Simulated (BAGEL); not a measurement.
# FCI/STO-3G (density fitting with qzvpp-jkfit) run of CH4S (methanethiol)

Aim: the vertical singlet–triplet gap of CH4S (methanethiol) at FCI/STO-3G (density fitting with qzvpp-jkfit), from 2 runs. 

The calculation is run with BAGEL 1.2.2.

## (1) The molecule

CH4S: 6 atoms, total charge 0, spin state singlet. SMILES: `CS`. The shape is that of a GFN2-xTB optimisation.

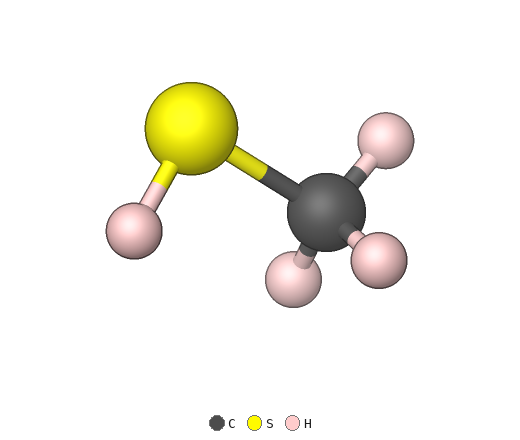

The structure, seen from a chosen angle (carbon dark grey, sulfur yellow, hydrogen pink).

## (2) A single-point energy at FCI/STO-3G (density fitting with qzvpp-jkfit)

input.json

```json
{ "bagel" : [

{
  "title" : "molecule",
  "basis" : "sto-3g",
  "df_basis" : "qzvpp-jkfit",
  "angstrom" : "true",
  "geometry" : [
    { "atom" : "C", "xyz" : [      -0.147600,      -0.292240,      -0.383640 ] },
    { "atom" : "S", "xyz" : [       0.566370,       0.045410,       1.257020 ] },
    { "atom" : "H", "xyz" : [      -1.177690,       0.050770,      -0.412920 ] },
    { "atom" : "H", "xyz" : [      -0.111630,      -1.368700,      -0.517730 ] },
    { "atom" : "H", "xyz" : [       0.446400,       0.196670,      -1.149940 ] },
    { "atom" : "H", "xyz" : [       0.424140,       1.368100,       1.207200 ] }
  ]
},

{
  "title" : "hf"
},

{
  "title" : "fci",
  "nstate" : 1,
  "ncore" : 6
}

]}
```

Started as:

```bash
$ BAGEL_NUM_THREADS=1 BAGEL input.json > input.out
```

Standard output:

```text
* using 1 threads per process

  ===============================================================
  ===============================================================

  *** Geometry ***

  { "atom" : "C", "xyz" : [     -0.278924,     -0.552254,     -0.724975 ] },
  { "atom" : "S", "xyz" : [      1.070284,      0.085812,      2.375424 ] },
  { "atom" : "H", "xyz" : [     -2.225512,      0.095941,     -0.780306 ] },
  { "atom" : "H", "xyz" : [     -0.210950,     -2.586468,     -0.978368 ] },
  { "atom" : "H", "xyz" : [      0.843574,      0.371652,     -2.173072 ] },
  { "atom" : "H", "xyz" : [      0.801508,      2.585334,      2.281277 ] },

  Number of auxiliary basis functions:      275

  Since a DF basis is specified, we compute 2- and 3-index integrals:
    o Being stored without compression. Storage requirement is 0.001 GB

  Number of basis functions:       18
  Number of electrons      :       26

    * METHOD: MOLECULE                             0.04

  *** RHF ***

  === Nuclear Repulsion ===
    56.4144824538

      * DIIS with orbital gradients will be used.

  === RHF iteration (sto-3g) ===
      0       -432.86546943          0.01483953           0.00
      1       -432.89381177          0.00360376           0.00
      2       -432.89516293          0.00072609           0.00
      3       -432.89524547          0.00010334           0.00
      4       -432.89524728          0.00001171           0.00
      5       -432.89524730          0.00000162           0.00
      6       -432.89524730          0.00000010           0.00
      7       -432.89524730          0.00000002           0.00
      8       -432.89524730          0.00000000           0.00
    * SCF iteration converged.

    * Permanent dipole moment:
           (    0.153216,    -0.203029,     0.297175) a.u.

    * METHOD: HF                                   0.06

  ---------------------------
        FCI calculation
  ---------------------------

  Performs exactly the same way as Knowles & Handy 1984 CPL

  o alpha-beta strings
      length:          1584
  o size of the space
      determinant space:  627264
      spin-adapted space: 169884

  o single displacement lists (alpha)
      length:         33264
  o single displacement lists (beta)
      length:         33264

     guess   0:   closed 1111111.....         open ............

  === FCI iteration ===

      0  0      -432.89524730     5.46e-04      1.02
      1  0      -432.99384077     2.01e-04      0.98
      2  0      -433.00330111     6.61e-05      0.99
      3  0      -433.00413688     2.16e-05      0.99
      4  0      -433.00422346     6.66e-06      0.99
      5  0      -433.00423145     2.03e-06      0.99
      6  0      -433.00423211     6.88e-07      0.98
      7  0      -433.00423219     2.11e-07      1.00
      8  0      -433.00423219     6.71e-08      1.00
      9  0      -433.00423219     2.22e-08      0.99
     10  0      -433.00423219     7.39e-09      0.99
     11  0      -433.00423219     2.22e-09      1.00
     12  0      -433.00423219     6.74e-10      0.99
     13  0      -433.00423219     2.08e-10      0.99
     14  0 *    -433.00423219     6.27e-11      0.91

     * ci vector, state   0, <S^2> = 0.0000
       2222222.....     0.9661043252
       22222.22....    -0.0628485318
       222.222...2.    -0.0627331997
       2222.222....    -0.0597323330
       22.2222..2..    -0.0518325904

    * METHOD: FCI                                 15.09

  ===============================================================
```

Wall time 16 s (1 thread of Arm Neoverse V2, shared host); peak memory 0.93 GiB.

## (3) The triplet

fci.json

```json
{ "bagel" : [

{
  "title" : "molecule",
  "basis" : "sto-3g",
  "df_basis" : "qzvpp-jkfit",
  "angstrom" : "true",
  "geometry" : [
    { "atom" : "C", "xyz" : [      -0.147600,      -0.292240,      -0.383640 ] },
    { "atom" : "S", "xyz" : [       0.566370,       0.045410,       1.257020 ] },
    { "atom" : "H", "xyz" : [      -1.177690,       0.050770,      -0.412920 ] },
    { "atom" : "H", "xyz" : [      -0.111630,      -1.368700,      -0.517730 ] },
    { "atom" : "H", "xyz" : [       0.446400,       0.196670,      -1.149940 ] },
    { "atom" : "H", "xyz" : [       0.424140,       1.368100,       1.207200 ] }
  ]
},

{
  "title" : "hf"
},

{
  "title" : "fci",
  "nstate" : 1,
  "ncore" : 6,
  "nspin" : 2
}

]}
```

Started as:

```bash
$ BAGEL_NUM_THREADS=1 BAGEL fci.json > fci.out
```

Standard output:

```text
* using 1 threads per process

  ===============================================================
  ===============================================================

  *** Geometry ***

  { "atom" : "C", "xyz" : [     -0.278924,     -0.552254,     -0.724975 ] },
  { "atom" : "S", "xyz" : [      1.070284,      0.085812,      2.375424 ] },
  { "atom" : "H", "xyz" : [     -2.225512,      0.095941,     -0.780306 ] },
  { "atom" : "H", "xyz" : [     -0.210950,     -2.586468,     -0.978368 ] },
  { "atom" : "H", "xyz" : [      0.843574,      0.371652,     -2.173072 ] },
  { "atom" : "H", "xyz" : [      0.801508,      2.585334,      2.281277 ] },

  Number of auxiliary basis functions:      275

  Since a DF basis is specified, we compute 2- and 3-index integrals:
    o Being stored without compression. Storage requirement is 0.001 GB

  Number of basis functions:       18
  Number of electrons      :       26

    * METHOD: MOLECULE                             0.04

  *** RHF ***

  === Nuclear Repulsion ===
    56.4144824538

      * DIIS with orbital gradients will be used.

  === RHF iteration (sto-3g) ===
      0       -432.86546943          0.01483953           0.00
      1       -432.89381177          0.00360376           0.00
      2       -432.89516293          0.00072609           0.00
      3       -432.89524547          0.00010334           0.00
      4       -432.89524728          0.00001171           0.00
      5       -432.89524730          0.00000162           0.00
      6       -432.89524730          0.00000010           0.00
      7       -432.89524730          0.00000002           0.00
      8       -432.89524730          0.00000000           0.00
    * SCF iteration converged.

    * Permanent dipole moment:
           (    0.153216,    -0.203029,     0.297175) a.u.

    * METHOD: HF                                   0.06

  ---------------------------
        FCI calculation
  ---------------------------

  Performs exactly the same way as Knowles & Handy 1984 CPL

  o alpha-beta strings
      length:          1419
  o size of the space
      determinant space:  457380
      spin-adapted space: 283140

  o single displacement lists (alpha)
      length:         19800
  o single displacement lists (beta)
      length:         38808

     guess   0:   closed 111111......         open ......11....

  === FCI iteration ===

      0  0      -432.59605074     6.33e-04      0.73
      1  0      -432.69793094     2.71e-04      0.71
      2  0      -432.71233252     1.00e-04      0.71
      3  0      -432.71399103     3.60e-05      0.71
      4  0      -432.71420684     1.36e-05      0.71
      5  0      -432.71423707     5.51e-06      0.71
      6  0      -432.71424319     2.79e-06      0.72
      7  0      -432.71424538     2.07e-06      0.72
      8  0      -432.71424669     1.62e-06      0.71
      9  0      -432.71424722     8.40e-07      0.71
     10  0      -432.71424735     3.88e-07      0.72
     11  0      -432.71424737     1.62e-07      0.72
     12  0      -432.71424738     6.43e-08      0.72
     13  0      -432.71424738     2.45e-08      0.72
     14  0      -432.71424738     9.95e-09      0.72
     15  0      -432.71424738     4.22e-09      0.72
     16  0      -432.71424738     1.67e-09      0.72
     17  0      -432.71424738     6.15e-10      0.72
     18  0      -432.71424738     2.08e-10      0.72
     19  0 *    -432.71424738     7.18e-11      0.67

     * ci vector, state   0, <S^2> = 2.0000
       222222aa....     0.9537742227
       22222aa2....    -0.0869970569
       2222a2a2....    -0.0635593040
       222.22aa..2.    -0.0611614177
       22222aaba...     0.0589858110
       222a222a....     0.0560193991
       2222.2aa2...    -0.0544349182
       2222a2a.2...    -0.0526463825

    * METHOD: FCI                                 14.50

  ===============================================================
```

It took 15 s on 1 thread of Arm Neoverse V2, shared host; peak memory 0.73 GiB.

## (4) Summary of results

At FCI/STO-3G (density fitting with qzvpp-jkfit), 6 core orbitals frozen:

| quantity | value |
| --- | --- |
| singlet: total energy | -433.00423 Eh |
| triplet: total energy | -432.71425 Eh |
| vertical energy of the triplet above the singlet | 7.891 eV |

What this shows: At this shape the triplet lies 7.89 eV (182 kcal/mol) above the singlet. In a minimal basis such a difference can be off by several eV, whatever the method.
